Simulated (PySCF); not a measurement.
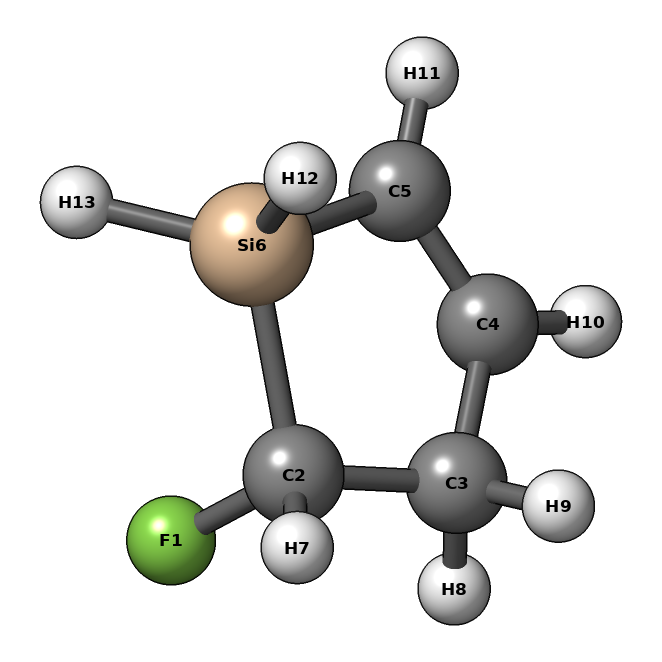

Every bond is drawn as one stick. The computed structure is the end point of a PBE0-D3(BJ)/def2-SVP optimisation. No frequency run is at hand to confirm it as a minimum. Computed with PBE0/STO-3G (PySCF 2.14.0).

> Which bond has the highest Mayer bond order?

C4–C5, 1.94, at a length of 1.344 Å.

List the Mayer bond orders of F1–C2, C2–C3, C2–Si6, C2–H7, C3–C4, C3–H8, C3–H9, C4–C5, C4–H10, C5–Si6, C5–H11, Si6–H12, Si6–H13.

```csv
bond,Mayer order,length (Å)
F1–C2,1.00,1.392
C2–C3,0.97,1.530
C2–Si6,0.87,1.921
C2–H7,0.94,1.102
C3–C4,1.01,1.507
C3–H8,0.96,1.103
C3–H9,0.95,1.105
C4–C5,1.94,1.344
C4–H10,0.96,1.098
C5–Si6,0.91,1.865
C5–H11,0.96,1.093
Si6–H12,0.91,1.498
Si6–H13,0.91,1.492
```

Time and hardware: the PBE0/STO-3G NMR shielding run behind this (13 atoms in its input) took 2.1 s of wall time on one thread of AMD EPYC 9R45, with a peak memory of 0.47 GiB. The host was shared with other jobs.
